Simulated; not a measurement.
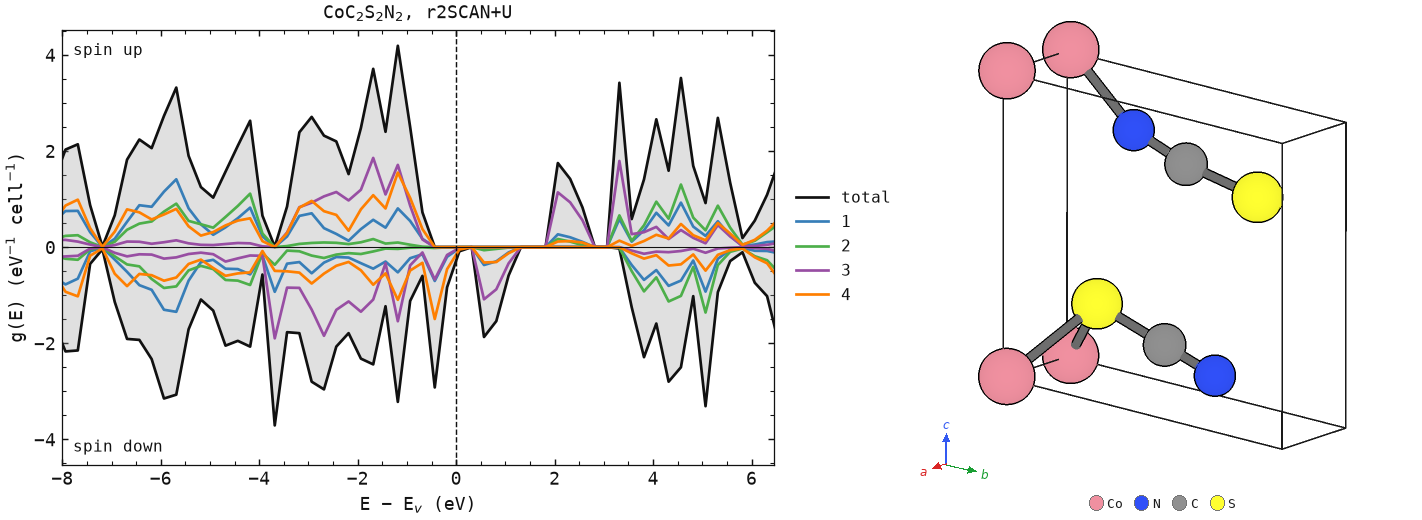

Density of states, beside the structure. Energies are counted from the top of the valence band. The partial curves are projected on Löwdin-orthogonalised atomic shells. Spin-down states are drawn negative.

Calculation on CoC₂S₂N₂, space group P1 (No. 1), 7 atoms in the cell, a distorted cell.

Computed with an electronic-structure code: DFT with r2SCAN, PAW plane waves, U = 2.89 eV, J = 0.55 eV on Co d, spin-polarised, 5×4×3 k mesh, 500 eV cutoff.

Q: Assign each number in the legend. The candidates: C, Co, N, S.

A: 1 is N; 2 is C; 3 is Co; 4 is S.

Q: Is there a gap at the Fermi level, and how wide?

A: There is a gap; over the k points computed it is 0.45 eV.

Gaps of Fe, Co and Ni magnets come out somewhat low on these PAW datasets. This magnetic state lies 86 meV an atom above the lowest one found.

Time and hardware: the run behind this (7 atoms in its input) took 2.6 min of wall time on one thread (processor not recorded). The program was a development build.
